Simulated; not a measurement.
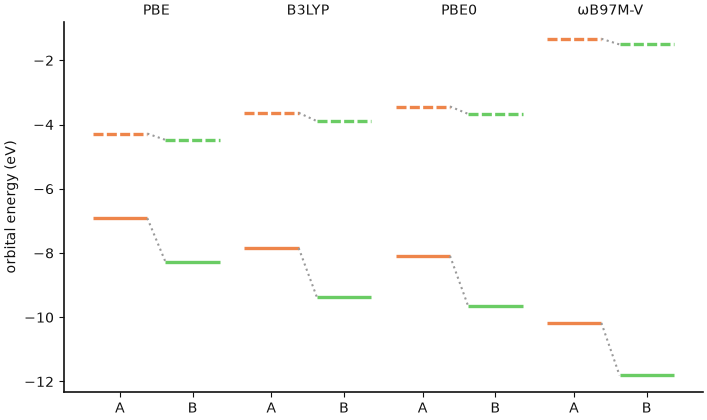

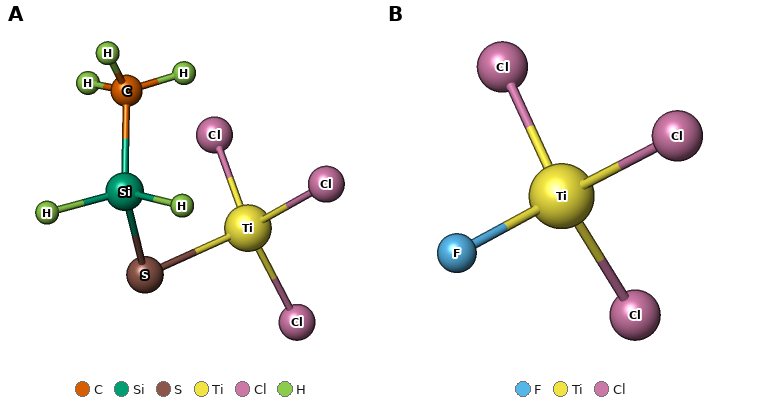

One change: A, CH₅Cl₃SSiTi (SMILES C[SiH2][S][Ti]([Cl])([Cl])[Cl]), becomes B, TiCl₃F (SMILES [F][Ti]([Cl])([Cl])[Cl]). CH₅SSi (bound through S) on Ti is replaced by F. HOMO (solid) and LUMO (dashed) computed in def2-TZVPP at PBE0-D4/def2-TZVP geometries, both minima by their frequencies, gas phase.

### What does the change do to HOMO and LUMO?

PBE: the HOMO falls by 1.36 eV, the LUMO falls by 0.20 eV, and the separation goes from 2.63 to 3.80 eV. B3LYP: the HOMO falls by 1.53 eV, the LUMO falls by 0.26 eV, and the separation goes from 4.21 to 5.48 eV. PBE0: the HOMO falls by 1.56 eV, the LUMO falls by 0.23 eV, and the separation goes from 4.65 to 5.99 eV. ωB97M-V: the HOMO falls by 1.63 eV, the LUMO falls by 0.18 eV, and the separation goes from 8.85 to 10.30 eV.

### Do the functionals agree on the effect?

They agree on the direction for both levels; the HOMO shift lies between −1.63 and −1.36 eV and the LUMO shift between −0.26 and −0.18 eV, while the separations themselves differ by up to 6.5 eV between functionals.

Note: one conformer of each flexible molecule.
